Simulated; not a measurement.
# Geometry relaxation, with input and output: SiCl2OF

System: SiCl2OF, multiplicity 2.
Method: r2SCAN/def2-SVP, UKS.

Figures and captions count atoms from 1; the log counts them from 0 in places.

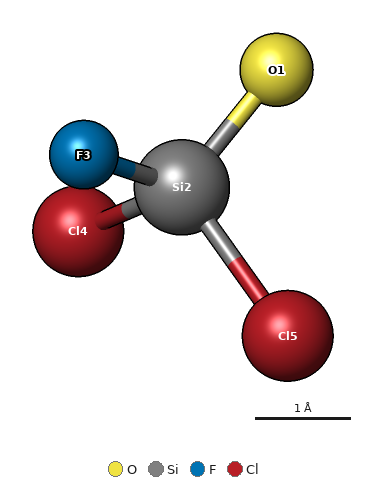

The starting structure (ball-and-stick view, seen at a tilt; atoms are numbered from 1 in the order of the input).

### Key numbers

- outcome: converged
- total energy: −1384.405570 hartree
- basis functions: 82
- largest force: 0.004 eV/Å
- ⟨S²⟩: 0.754
- SCF solution under orbital rotations: stable
- dipole moment: 0.85 D
- hardware: 1 thread of Arm Neoverse V1, 24 GiB of memory available, shared host
- wall time: 3 min
- peak memory: 0.23 GiB

### Input file
```yaml
crystal:
  periodic: [false, false, false]
  atoms:
    - {symbol: O, position_ang: [-0.507700, 0.453700, 1.122500]}
    - {symbol: Si, position_ang: [0.219500, 0.013400, -0.247400]}
    - {symbol: F, position_ang: [1.583200, -0.726700, 0.044400]}
    - {symbol: Cl, position_ang: [-0.921300, -1.272900, -1.319600]}
    - {symbol: Cl, position_ang: [0.618000, 1.683900, -1.294500]}
basis:
  gaussian:
    orbitals: def2-SVP
relax: {}
hamiltonian:
  xc: r2scan
magnetization:
  spin_polarized: true
  initial_magnetization: 1
```

Run as:
```bash
dft run in.yaml --threads 1 --pin off --max-ram 3480MiB --events-out events.jsonl --progress --plain --runs-dir runs
```

### What the program printed
```
The last accepted step is kept in runs//last_step.txt (removed where the run ends without a failure and the disk answers)
Functional definition: r2SCAN
  name "r2SCAN"
  parameter k0 = 0.174
  parameter k1 = 0.065
  parameter a1 = 4.9479
  exchange = r2scan_x(k0 = k0, k1 = k1, a1 = a1)
  correlation = r2scan_c
877 factors; their error is unknown
mean field evaluation 1: about -37658.1857 eV, gradient 5.1e1 eV
mean field evaluation 2: about -37461.9991 eV, gradient 1.5e2 eV
mean field evaluation 4: about -37667.4639 eV, gradient 3.3e1 eV
mean field evaluation 8: about -37671.5371 eV, gradient 6.2e-1 eV
mean field evaluation 16: about -37671.5863 eV, gradient 1.2e-2 eV
mean field evaluation 32: about -37671.4639 eV, gradient 1.7e-1 eV
mean field -37671.52089803 eV, -1384.4028583288 hartree, gradient 9.5e-6 eV, S^2 0.753847; 4 other end points of the search recorded, 0 dependent functions left out
the calculation of the forces begins
reference -37671.52090425 eV, -1384.4028585573 hartree; 33, 32 occupied and 49, 50 virtual orbitals, 877 factors
relax step   1: F+E_penalty+E_count = -37671.52089803 eV  Δ(F+E_penalty+E_count) = +0.000e0 eV  max|allowed force component| = 1.155e0 eV/Å  Δτ_max = 0.0000 Å  (150 SCF iters, accepted)
these checks for a lower state are left out or cut short: starts, cluster_reference, orbital_swaps, neighbouring_geometries, increment
877 factors; their error is unknown
mean field -37671.57657362 eV, -1384.4049043686 hartree, gradient 1.9e-6 eV, S^2 0.753856; 0 other end points of the search recorded, 0 dependent functions left out
the calculation of the forces begins
reference -37671.57657983 eV, -1384.4049045971 hartree; 33, 32 occupied and 49, 50 virtual orbitals, 877 factors
relax step   2: F+E_penalty+E_count = -37671.57657362 eV  Δ(F+E_penalty+E_count) = -5.568e-2 eV  max|allowed force component| = 6.551e-1 eV/Å  Δτ_max = 0.0547 Å  (94 SCF iters, accepted)
these checks for a lower state are left out or cut short: starts, cluster_reference, orbital_swaps, neighbouring_geometries, increment
877 factors; their error is unknown
mean field evaluation 64: about -37671.6505 eV, gradient 1.4e0 eV
mean field -37671.59346783 eV, -1384.4055252197 hartree, gradient 2.5e-6 eV, S^2 0.753874; 0 other end points of the search recorded, 0 dependent functions left out
the calculation of the forces begins
reference -37671.59347403 eV, -1384.4055254476 hartree; 33, 32 occupied and 49, 50 virtual orbitals, 877 factors
relax step   3: F+E_penalty+E_count = -37671.59346783 eV  Δ(F+E_penalty+E_count) = -1.689e-2 eV  max|allowed force component| = 6.441e-2 eV/Å  Δτ_max = 0.0266 Å  (60 SCF iters, accepted)
these checks for a lower state are left out or cut short: starts, cluster_reference, orbital_swaps, neighbouring_geometries, increment
877 factors; their error is unknown
mean field -37671.59447277 eV, -1384.4055621505 hartree, gradient 2.4e-6 eV, S^2 0.753888; 0 other end points of the search recorded, 0 dependent functions left out
the calculation of the forces begins
reference -37671.59447897 eV, -1384.4055623783 hartree; 33, 32 occupied and 49, 50 virtual orbitals, 877 factors
relax step   4: F+E_penalty+E_count = -37671.59447277 eV  Δ(F+E_penalty+E_count) = -1.005e-3 eV  max|allowed force component| = 5.896e-2 eV/Å  Δτ_max = 0.0097 Å  (58 SCF iters, accepted)
these checks for a lower state are left out or cut short: starts, cluster_reference, orbital_swaps, neighbouring_geometries, increment
877 factors; their error is unknown
mean field evaluation 96: about -37671.5946 eV, gradient 1.6e-5 eV
mean field -37671.59460232 eV, -1384.4055669114 hartree, gradient 1.6e-6 eV, S^2 0.753900; 0 other end points of the search recorded, 0 dependent functions left out
the calculation of the forces begins
reference -37671.59460852 eV, -1384.4055671392 hartree; 33, 32 occupied and 49, 50 virtual orbitals, 877 factors
relax step   5: F+E_penalty+E_count = -37671.59460232 eV  Δ(F+E_penalty+E_count) = -1.296e-4 eV  max|allowed force component| = 4.292e-2 eV/Å  Δτ_max = 0.0037 Å  (90 SCF iters, accepted)
these checks for a lower state are left out or cut short: starts, cluster_reference, orbital_swaps, neighbouring_geometries, increment
877 factors; their error is unknown
mean field -37671.59466990 eV, -1384.4055693950 hartree, gradient 1.2e-5 eV, S^2 0.753916; 0 other end points of the search recorded, 0 dependent functions left out
the calculation of the forces begins
reference -37671.59467610 eV, -1384.4055696229 hartree; 33, 32 occupied and 49, 50 virtual orbitals, 877 factors
relax step   6: F+E_penalty+E_count = -37671.59466990 eV  Δ(F+E_penalty+E_count) = -6.758e-5 eV  max|allowed force component| = 3.674e-3 eV/Å  Δτ_max = 0.0046 Å  (54 SCF iters, accepted)
877 factors; their error is unknown
mean field evaluation 128: about -37671.5267 eV, gradient 4.3e0 eV
mean field evaluation 160: about -37671.5781 eV, gradient 1.6e0 eV
```

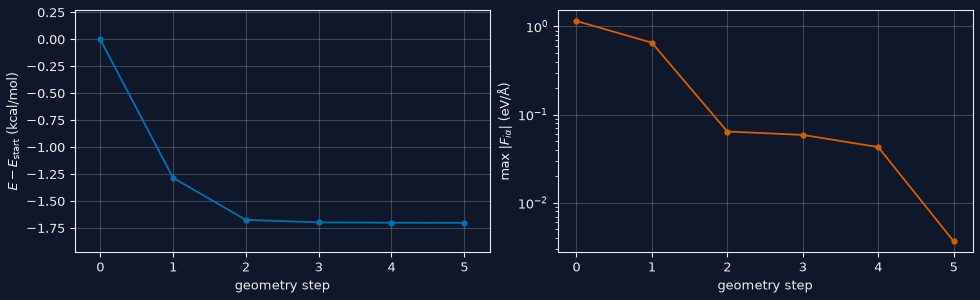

Progress of the relaxation, step by step (the first geometry is step 0 here and step 1 in the log).

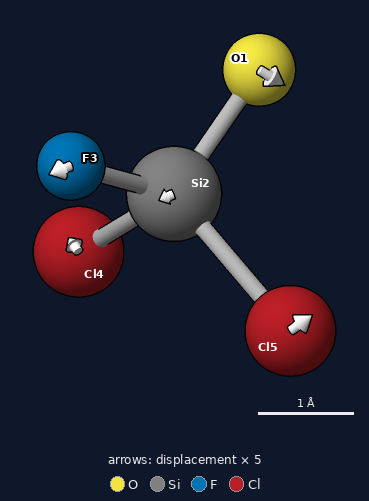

The starting structure with the displacements as white arrows, magnified 5 times (ball-and-stick view, seen at a tilt). The two geometries are laid on each other by the best rigid fit. The energy falls by 1.70 kcal/mol in 5 geometry steps. Largest force component: 1.2 eV/Å at the start, 0.0037 eV/Å at the end. The largest move after the best rigid fit is that of O1, 0.070 Å. By element the largest moves are O 0.070 Å, Cl 0.064 Å, F 0.058 Å, Si 0.037 Å. Distances before and after: O1–Si2 1.612 → 1.654 Å, Si2–F3 1.579 → 1.603 Å, Si2–Cl5 2.011 → 2.034 Å. Among the angles that change: O1–Si2–Cl5 107.8° → 102.5°, O1–Si2–F3 111.1° → 114.0°, Cl4–Si2–Cl5 111.3° → 114.2°. (Atoms are counted from 1 in the order of the input.)

```
mean field -37671.59466990 eV, -1384.4055693950 hartree, gradient 1.2e-5 eV, S^2 0.753916; 4 other end points of the search recorded, 0 dependent functions left out
the calculation of the forces begins
reference -37671.59467610 eV, -1384.4055696229 hartree; 33, 32 occupied and 49, 50 virtual orbitals, 877 factors
Total energy: -37671.59467610 eV, -1384.4055696229 hartree
Atom 0 at    -0.545824     0.506862     1.094646 Å, force     0.002224     0.000310    -0.001592 eV/Å
Atom 1 at     0.235832    -0.013877    -0.267024 Å, force    -0.003674     0.001625     0.000754 eV/Å
Atom 2 at     1.624553    -0.759542     0.022487 Å, force     0.002377    -0.000538     0.001120 eV/Å
Atom 3 at    -0.939717    -1.308691    -1.296905 Å, force    -0.000663    -0.000839    -0.001264 eV/Å
Atom 4 at     0.616855     1.726648    -1.247804 Å, force    -0.000264    -0.000558     0.000981 eV/Å
Dipole moment:    -0.010909    -0.009247    -0.176410 e Å
```

### Trajectory as extended XYZ (Å, eV, eV/Å), 6 frames, from step=1 to step=6
```
5
Properties=species:S:1:pos:R:3:forces:R:3 step=1 energy=-37671.52090
O    -0.5077    0.4537    1.1225   -0.8682   0.5637   1.1271
Si    0.2195    0.0134   -0.2474    0.0889  -0.4538  -1.1547
F     1.5832   -0.7267    0.0444    0.9498  -0.5056   0.1133
Cl   -0.9213   -1.2729   -1.3196   -0.2076  -0.1206   0.0189
Cl    0.6180    1.6839   -1.2945    0.0371   0.5162  -0.1046
5
Properties=species:S:1:pos:R:3:forces:R:3 step=2 energy=-37671.57657
O    -0.5273    0.4702    1.0924   -0.4763   0.3205   0.5887
Si    0.2350   -0.0033   -0.2695   -0.0365  -0.0725  -0.6551
F     1.6083   -0.7415    0.0441    0.4668  -0.2516  -0.0467
Cl   -0.9499   -1.3043   -1.2951    0.0767   0.0853   0.0519
Cl    0.6255    1.7303   -1.2665   -0.0306  -0.0818   0.0612
5
Properties=species:S:1:pos:R:3:forces:R:3 step=3 energy=-37671.59347
O    -0.5434    0.4909    1.0960   -0.0644   0.0525   0.0478
Si    0.2380   -0.0120   -0.2703   -0.0351   0.0466  -0.0494
F     1.6250   -0.7516    0.0332    0.0622  -0.0527  -0.0478
Cl   -0.9480   -1.3034   -1.2959    0.0449   0.0113   0.0146
Cl    0.6201    1.7274   -1.2575   -0.0076  -0.0576   0.0348
5
Properties=species:S:1:pos:R:3:forces:R:3 step=4 energy=-37671.59447
O    -0.5468    0.4994    1.0978    0.0082   0.0012  -0.0433
Si    0.2359   -0.0111   -0.2694    0.0015   0.0014   0.0590
F     1.6241   -0.7567    0.0250   -0.0044   0.0040  -0.0188
Cl   -0.9416   -1.3072   -1.2953   -0.0006   0.0012  -0.0039
Cl    0.6202    1.7269   -1.2527   -0.0046  -0.0078   0.0071
5
Properties=species:S:1:pos:R:3:forces:R:3 step=5 energy=-37671.59460
O    -0.5471    0.5027    1.0962    0.0102  -0.0033  -0.0284
Si    0.2359   -0.0125   -0.2683    0.0039  -0.0063   0.0429
F     1.6253   -0.7573    0.0236   -0.0151   0.0041  -0.0106
Cl   -0.9414   -1.3075   -1.2959    0.0018  -0.0015  -0.0016
Cl    0.6189    1.7260   -1.2502   -0.0008   0.0070  -0.0023
5
Properties=species:S:1:pos:R:3:forces:R:3 step=6 energy=-37671.59467
O    -0.5458    0.5069    1.0946    0.0022   0.0003  -0.0016
Si    0.2358   -0.0139   -0.2670   -0.0037   0.0016   0.0008
F     1.6246   -0.7595    0.0225    0.0024  -0.0005   0.0011
Cl   -0.9397   -1.3087   -1.2969   -0.0007  -0.0008  -0.0013
Cl    0.6169    1.7266   -1.2478   -0.0003  -0.0006   0.0010
```

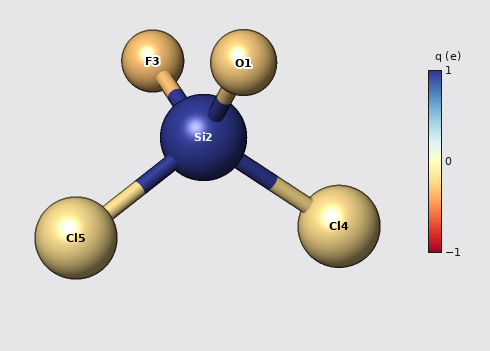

Mulliken charges, as the colour of each atom (ball-and-stick view, seen at a tilt; atoms are numbered from 1 in the order of the input). By element: O −0.27, Si +0.97, F −0.31 and Cl −0.21 to −0.19 e.
